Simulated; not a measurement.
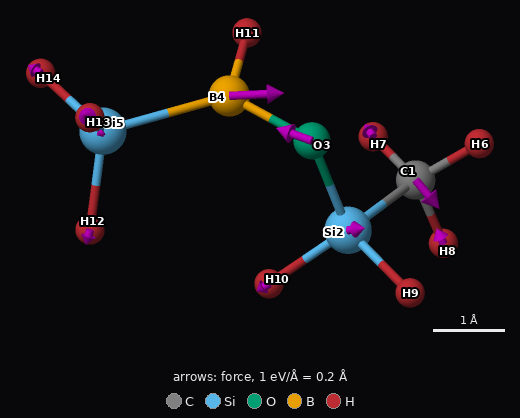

Starting geometry of CH9BOSi2 (coarse preliminary run) with the computed forces as purple arrows. Style: ball-and-stick. Shown at a tilt.

The start comes from a force field.

Level of theory: RKS PBE-D4/def2-SVP. Settings: force threshold 0.03 eV/Å; at most 200 steps.

**Is this structure relaxed? If not, where do the atoms go?**

It isn't relaxed: the largest force vector, on B4, is 3.95 eV/Å. The final displacements have little in common with the starting forces (cosine between the two patterns 0.05). After 26 accepted moves (28 points after the start) the energy has fallen by 24.2 kcal/mol. The largest force component goes from 2.9 to 0.0059 eV/Å. The line search rejected the trial steps at points 13, 24 of the run, counted from 0. The forces were under the threshold at step 17 (counted from 0), but the run went on from there. The atom that moves furthest after the best rigid fit is O3 (1.54 Å). Largest moves by element: O 1.54 Å, H 1.45 Å, Si 0.59 Å, B 0.56 Å, C 0.26 Å. Some distances before and after: B4–Si5 1.908 → 2.040 Å, O3–B4 1.465 → 1.354 Å, Si5–H13 1.433 → 1.512 Å, Si5–H14 1.443 → 1.511 Å. Bond angles that change, for instance: Si2–O3–B4 109.8° → 133.3°, H13–Si5–H14 112.2° → 106.2°, O3–Si2–H10 111.1° → 105.6°. Among other motions, groups turn about O3–B4 by about 90°, Si2–O3 by about 80°, B4–Si5 by about 55°. The run took 34 s on 4 threads of Arm Neoverse V2, with other jobs on the host.
